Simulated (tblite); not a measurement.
**Run report: CH₂AlN, geometry relaxation**

- system: CH₂AlN
- method: GFN2-xTB geometry optimisation, gas phase (tblite 0.8.0)

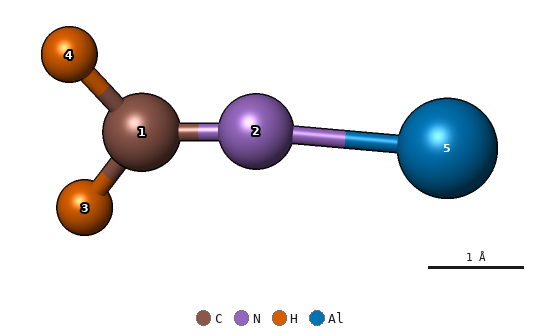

*The starting structure (ball-and-stick view, seen at a tilt; atoms are numbered from 1 in the order of the input). Sticks mark near contacts.*

### Input file
```
{"job": {"kind": "relax", "xc": "GFN2-xTB", "basis": "xTB"}, "charge": 0, "multiplicity": 1}
C      0.050500    -0.007800    -0.016600
N      1.255200    -0.166200    -0.027300
H     -0.749700    -0.827200    -0.168800
H     -0.514500     1.020500     0.120900
Al     3.208700    -0.679200    -0.156800
```

The first line tells a small driver script what to run in tblite; the rest is the geometry in Å.

Hardware: 1 CPU thread, shared host.

Command:
```bash
OMP_NUM_THREADS=1 python <driver script> task.json out
```

### What the program printed
```
step      E/eV     max force
  0    -191.73854    4.059
  1    -191.88802    3.416
  2    -192.06607    1.923
  3    -192.25506    1.795
  4    -192.27657    0.453
  5    -192.28240    0.342
  6    -192.29271    0.225
  7    -192.29375    0.096
  8    -192.29409    0.070
  9    -192.29449    0.107
 10    -192.29556    0.199
 11    -192.29715    0.255
 12    -192.29868    0.196
 13    -192.29934    0.082
 14    -192.29949    0.043
 15    -192.29954    0.044
 16    -192.29965    0.059
 17    -192.29986    0.084
 18    -192.30031    0.145
 19    -192.30109    0.247
 20    -192.30224    0.302
 21    -192.30511    0.321
 22    -192.30780    0.293
 23    -192.30957    0.252
 24    -192.31091    0.111
 25    -192.31119    0.010
 26    -192.31119    0.002
```

### Trajectory as extended XYZ (Å, eV, eV/Å), 27 frames, from step=0 to step=26
```
5
Properties=species:S:1:pos:R:3:forces:R:3 step=0 energy=-191.73854
C     0.0505   -0.0078   -0.0166   -3.4950   0.7270  -0.0910
N     1.2552   -0.1662   -0.0273    3.9640  -0.8580  -0.1530
H    -0.7497   -0.8272   -0.1688    1.0150   0.6390   0.1740
H    -0.5145    1.0205    0.1209    1.0720  -1.2110  -0.1110
Al    3.2087   -0.6792   -0.1568   -2.5560   0.7030   0.1800
5
Properties=species:S:1:pos:R:3:forces:R:3 step=1 energy=-191.88802
C     0.0005    0.0026   -0.0179    3.4050  -0.2550  -0.1100
N     1.3118   -0.1785   -0.0295   -2.6910   0.0950  -0.0610
H    -0.7352   -0.8180   -0.1663    0.6250   0.3060   0.0960
H    -0.4992    1.0032    0.1193    0.7610  -0.7380  -0.0660
Al    3.1722   -0.6691   -0.1542   -2.1000   0.5930   0.1410
5
Properties=species:S:1:pos:R:3:forces:R:3 step=2 energy=-192.06607
C     0.0228    0.0027   -0.0194    1.8070  -0.2670  -0.1070
N     1.2989   -0.1808   -0.0308   -1.2500  -0.0350  -0.0630
H    -0.7247   -0.8123   -0.1647    0.5980   0.2470   0.0790
H    -0.4870    0.9908    0.1182    0.6910  -0.4710  -0.0350
Al    3.1402   -0.6602   -0.1520   -1.8460   0.5250   0.1250
5
Properties=species:S:1:pos:R:3:forces:R:3 step=3 energy=-192.25506
C     0.0699   -0.0011   -0.0256   -1.7930  -0.0680  -0.0470
N     1.2840   -0.1924   -0.0355    1.4440  -0.2330  -0.0050
H    -0.6844   -0.7929   -0.1588    0.1820  -0.2430  -0.0320
H    -0.4416    0.9535    0.1152    0.3160   0.4420   0.0700
Al    3.0222   -0.6269   -0.1440   -0.1490   0.1010   0.0140
5
Properties=species:S:1:pos:R:3:forces:R:3 step=4 energy=-192.27657
C     0.0567   -0.0021   -0.0259   -0.1210  -0.1610  -0.0370
N     1.2924   -0.1937   -0.0353   -0.1930   0.0060   0.0160
H    -0.6841   -0.7966   -0.1594    0.0990  -0.2720  -0.0380
H    -0.4397    0.9594    0.1160    0.2890   0.3450   0.0540
Al    3.0248   -0.6269   -0.1441   -0.0740   0.0820   0.0050
5
Properties=species:S:1:pos:R:3:forces:R:3 step=5 energy=-192.28240
C     0.0533   -0.0048   -0.0266    0.0180  -0.0140  -0.0080
N     1.2907   -0.1941   -0.0351   -0.2850   0.0000   0.0160
H    -0.6815   -0.8011   -0.1600    0.0310  -0.2680  -0.0400
H    -0.4337    0.9650    0.1169    0.2670   0.2110   0.0310
Al    3.0214   -0.6249   -0.1439   -0.0310   0.0710   0.0020
5
Properties=species:S:1:pos:R:3:forces:R:3 step=6 energy=-192.29271
C     0.0442   -0.0086   -0.0283    0.1330   0.1400   0.0310
N     1.2815   -0.1962   -0.0344   -0.2200  -0.0450   0.0110
H    -0.6748   -0.8189   -0.1624   -0.0730  -0.0850  -0.0180
H    -0.4113    0.9813    0.1196    0.1090  -0.0590  -0.0180
Al    3.0106   -0.6174   -0.1431    0.0500   0.0490  -0.0040
5
Properties=species:S:1:pos:R:3:forces:R:3 step=7 energy=-192.29375
C     0.0428   -0.0075   -0.0282    0.0450   0.0430   0.0160
N     1.2783   -0.1975   -0.0342   -0.0730  -0.0620   0.0090
H    -0.6744   -0.8231   -0.1631   -0.0570   0.0080  -0.0040
H    -0.4056    0.9835    0.1198    0.0480  -0.0400  -0.0170
Al    3.0090   -0.6152   -0.1430    0.0370   0.0500  -0.0040
5
Properties=species:S:1:pos:R:3:forces:R:3 step=8 energy=-192.29409
C     0.0426   -0.0068   -0.0280   -0.0100  -0.0260   0.0030
N     1.2769   -0.1991   -0.0339    0.0120  -0.0680   0.0100
H    -0.6751   -0.8240   -0.1633   -0.0440   0.0460   0.0020
H    -0.4030    0.9836    0.1196    0.0190  -0.0040  -0.0110
Al    3.0089   -0.6135   -0.1430    0.0240   0.0520  -0.0030
5
Properties=species:S:1:pos:R:3:forces:R:3 step=9 energy=-192.29449
C     0.0423   -0.0067   -0.0277   -0.0500  -0.0790  -0.0090
N     1.2755   -0.2021   -0.0335    0.0790  -0.0710   0.0110
H    -0.6769   -0.8238   -0.1635   -0.0350   0.0690   0.0060
H    -0.4002    0.9837    0.1191   -0.0030   0.0280  -0.0050
Al    3.0095   -0.6108   -0.1431    0.0080   0.0520  -0.0030
5
Properties=species:S:1:pos:R:3:forces:R:3 step=10 energy=-192.29556
C     0.0417   -0.0077   -0.0271   -0.1090  -0.1600  -0.0320
N     1.2724   -0.2122   -0.0320    0.1860  -0.0690   0.0160
H    -0.6830   -0.8218   -0.1639   -0.0170   0.0990   0.0130
H    -0.3925    0.9840    0.1177   -0.0400   0.0830   0.0060
Al    3.0117   -0.6021   -0.1435   -0.0190   0.0480  -0.0030
5
Properties=species:S:1:pos:R:3:forces:R:3 step=11 energy=-192.29715
C     0.0407   -0.0111   -0.0263   -0.1360  -0.2020  -0.0530
N     1.2685   -0.2303   -0.0290    0.2480  -0.0550   0.0260
H    -0.6942   -0.8169   -0.1644    0.0020   0.1080   0.0180
H    -0.3804    0.9852    0.1152   -0.0650   0.1150   0.0140
Al    3.0157   -0.5867   -0.1442   -0.0490   0.0350  -0.0060
5
Properties=species:S:1:pos:R:3:forces:R:3 step=12 energy=-192.29868
C     0.0400   -0.0166   -0.0260   -0.0980  -0.1550  -0.0550
N     1.2657   -0.2516   -0.0251    0.1910  -0.0230   0.0380
H    -0.7075   -0.8096   -0.1647    0.0150   0.0770   0.0140
H    -0.3677    0.9867    0.1124   -0.0560   0.0890   0.0140
Al    3.0197   -0.5687   -0.1452   -0.0510   0.0130  -0.0110
5
Properties=species:S:1:pos:R:3:forces:R:3 step=13 energy=-192.29934
C     0.0403   -0.0202   -0.0266   -0.0370  -0.0570  -0.0350
N     1.2659   -0.2607   -0.0228    0.0700   0.0000   0.0430
H    -0.7132   -0.8052   -0.1646    0.0070   0.0240   0.0030
H    -0.3634    0.9874    0.1112   -0.0240   0.0350   0.0050
Al    3.0207   -0.5611   -0.1459   -0.0160  -0.0020  -0.0170
5
Properties=species:S:1:pos:R:3:forces:R:3 step=14 energy=-192.29949
C     0.0405   -0.0211   -0.0273   -0.0010   0.0030  -0.0160
N     1.2669   -0.2605   -0.0218    0.0050   0.0050   0.0420
H    -0.7134   -0.8043   -0.1645    0.0000  -0.0040  -0.0050
H    -0.3646    0.9875    0.1112   -0.0020   0.0000  -0.0030
Al    3.0208   -0.5614   -0.1463   -0.0020  -0.0040  -0.0190
5
Properties=species:S:1:pos:R:3:forces:R:3 step=15 energy=-192.29954
C     0.0406   -0.0211   -0.0278    0.0130   0.0190  -0.0050
N     1.2675   -0.2594   -0.0210   -0.0180   0.0050   0.0400
H    -0.7129   -0.8043   -0.1645   -0.0010  -0.0100  -0.0080
H    -0.3657    0.9875    0.1113    0.0050  -0.0110  -0.0070
Al    3.0207   -0.5624   -0.1467    0.0010  -0.0030  -0.0190
5
Properties=species:S:1:pos:R:3:forces:R:3 step=16 energy=-192.29965
C     0.0408   -0.0210   -0.0288    0.0290   0.0360   0.0150
N     1.2682   -0.2579   -0.0183   -0.0470   0.0030   0.0350
H    -0.7123   -0.8045   -0.1648    0.0020  -0.0150  -0.0150
H    -0.3671    0.9874    0.1112    0.0130  -0.0220  -0.0150
Al    3.0206   -0.5638   -0.1480    0.0030  -0.0010  -0.0200
5
Properties=species:S:1:pos:R:3:forces:R:3 step=17 energy=-192.29986
C     0.0411   -0.0209   -0.0306    0.0460   0.0490   0.0510
N     1.2690   -0.2569   -0.0117   -0.0760  -0.0010   0.0280
H    -0.7119   -0.8046   -0.1657    0.0100  -0.0180  -0.0270
H    -0.3680    0.9873    0.1105    0.0190  -0.0310  -0.0290
Al    3.0201   -0.5646   -0.1511    0.0030   0.0010  -0.0230
5
Properties=species:S:1:pos:R:3:forces:R:3 step=18 energy=-192.30031
C     0.0416   -0.0211   -0.0339    0.0670   0.0540   0.1170
N     1.2697   -0.2578    0.0046   -0.1070  -0.0110   0.0140
H    -0.7122   -0.8043   -0.1685    0.0270  -0.0150  -0.0500
H    -0.3677    0.9872    0.1079    0.0190  -0.0330  -0.0540
Al    3.0188   -0.5639   -0.1588   -0.0050   0.0050  -0.0270
5
Properties=species:S:1:pos:R:3:forces:R:3 step=19 energy=-192.30109
C     0.0427   -0.0216   -0.0384    0.1070   0.0370   0.2190
N     1.2700   -0.2621    0.0373   -0.1390  -0.0230  -0.0170
H    -0.7130   -0.8033   -0.1748    0.0580  -0.0050  -0.0820
H    -0.3646    0.9871    0.1017    0.0090  -0.0190  -0.0890
Al    3.0152   -0.5599   -0.1745   -0.0350   0.0110  -0.0300
5
Properties=species:S:1:pos:R:3:forces:R:3 step=20 energy=-192.30224
C     0.0443   -0.0220   -0.0402    0.1130  -0.0040   0.2800
N     1.2692   -0.2671    0.0691   -0.1250  -0.0320  -0.0460
H    -0.7123   -0.8025   -0.1820    0.0770   0.0090  -0.0990
H    -0.3601    0.9869    0.0945   -0.0120   0.0150  -0.1070
Al    3.0091   -0.5551   -0.1900   -0.0530   0.0130  -0.0270
5
Properties=species:S:1:pos:R:3:forces:R:3 step=21 energy=-192.30511
C     0.0483   -0.0226   -0.0375    0.0540  -0.1120   0.2960
N     1.2659   -0.2777    0.1252    0.0010  -0.0450  -0.0880
H    -0.7079   -0.8017   -0.1972    0.0910   0.0440  -0.0980
H    -0.3494    0.9869    0.0793   -0.0670   0.1020  -0.1050
Al    2.9933   -0.5447   -0.2184   -0.0790   0.0110  -0.0050
5
Properties=species:S:1:pos:R:3:forces:R:3 step=22 energy=-192.30780
C     0.0508   -0.0228   -0.0279   -0.2260  -0.1320   0.1320
N     1.2626   -0.2818    0.1374    0.2540  -0.0750   0.0030
H    -0.7016   -0.8023   -0.2044    0.0510   0.0620  -0.0580
H    -0.3437    0.9874    0.0721   -0.1050   0.1540  -0.0590
Al    2.9821   -0.5403   -0.2259    0.0260  -0.0090  -0.0180
5
Properties=species:S:1:pos:R:3:forces:R:3 step=23 energy=-192.30957
C     0.0523   -0.0260   -0.0192   -0.1570  -0.0900   0.0700
N     1.2607   -0.2946    0.1706    0.2460  -0.0400  -0.0390
H    -0.7011   -0.7994   -0.2161    0.0540   0.0600  -0.0240
H    -0.3371    0.9907    0.0596   -0.0710   0.0770  -0.0290
Al    2.9755   -0.5304   -0.2436   -0.0730  -0.0070   0.0220
5
Properties=species:S:1:pos:R:3:forces:R:3 step=24 energy=-192.31091
C     0.0516   -0.0257   -0.0140   -0.1020  -0.0190   0.0000
N     1.2636   -0.2900    0.1617    0.1100  -0.0130   0.0090
H    -0.6975   -0.7995   -0.2161    0.0180   0.0210  -0.0050
H    -0.3439    0.9914    0.0598   -0.0270   0.0220  -0.0040
Al    2.9764   -0.5361   -0.2400    0.0010  -0.0110  -0.0010
5
Properties=species:S:1:pos:R:3:forces:R:3 step=25 energy=-192.31119
C     0.0515   -0.0242   -0.0123    0.0010  -0.0050  -0.0020
N     1.2663   -0.2830    0.1636   -0.0090   0.0040   0.0010
H    -0.6925   -0.8007   -0.2175    0.0020   0.0000   0.0010
H    -0.3508    0.9912    0.0591   -0.0010   0.0030   0.0020
Al    2.9757   -0.5431   -0.2415    0.0070  -0.0020  -0.0010
5
Properties=species:S:1:pos:R:3:forces:R:3 step=26 energy=-192.31119
C     0.0513   -0.0240   -0.0125    0.0000   0.0020   0.0000
N     1.2664   -0.2818    0.1625   -0.0010   0.0000   0.0000
H    -0.6921   -0.8011   -0.2172    0.0000   0.0000   0.0000
H    -0.3516    0.9913    0.0595    0.0000  -0.0010   0.0000
Al    2.9762   -0.5442   -0.2410    0.0010   0.0000   0.0000
```

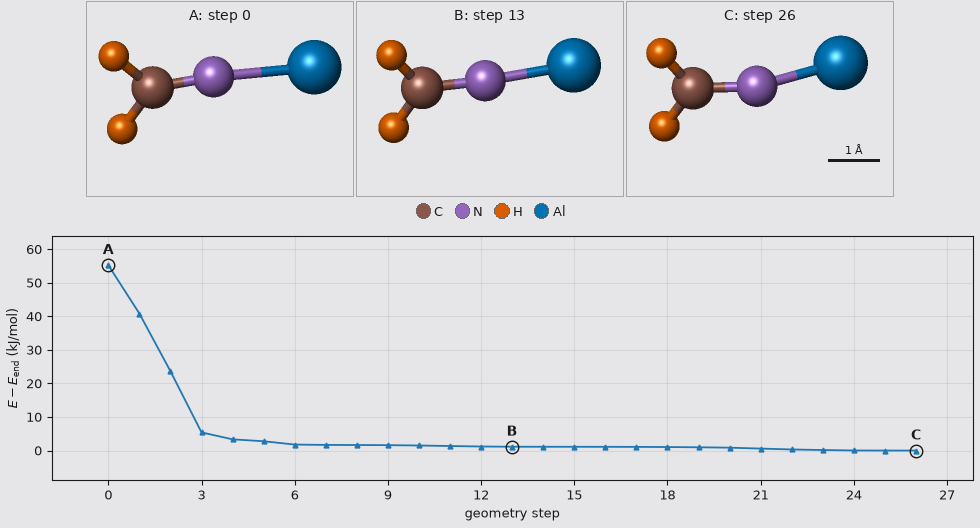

*Frames of the relaxation (ball-and-stick view, seen at a tilt) above the curves, on which the letters mark them (steps are counted from 0).*

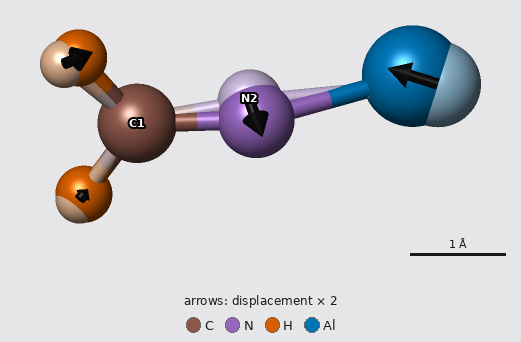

*Start (faint) and end (solid) with the displacements as black arrows, magnified 2 times (ball-and-stick view, seen at a tilt). The two geometries are laid on each other by the best rigid fit.*

After 26 geometry steps the energy has fallen by 55.3 kJ/mol. Largest force component: 4 eV/Å at the start, 0.002 eV/Å at the end. The largest move after the best rigid fit is that of Al5, 0.28 Å. By element the largest moves are Al 0.28 Å, N 0.22 Å, H 0.18 Å, C 0.02 Å. Among the contacts that change: N2–Al5 2.024 → 1.776 Å, C1–H4 1.181 → 1.095 Å, C1–H3 1.155 → 1.095 Å, C1–N2 1.215 → 1.254 Å. Among the angles that change: C1–N2–Al5 172.1° → 158.6°, H3–C1–H4 107.5° → 114.9°, N2–C1–H3 126.4° → 122.5°. (Atoms are counted from 1 in the order of the input.)

### Key numbers

| quantity | value |
| --- | --- |
| outcome | converged |
| total energy | −192.3112 eV |
| peak memory | 0.36 GiB |

Time and hardware: a run of the GFN2-xTB geometry optimisation behind this (5 atoms in its input) took 0.08 s of wall time on one thread of Arm Neoverse V1. The machine was shared with other jobs, which can slow a run.
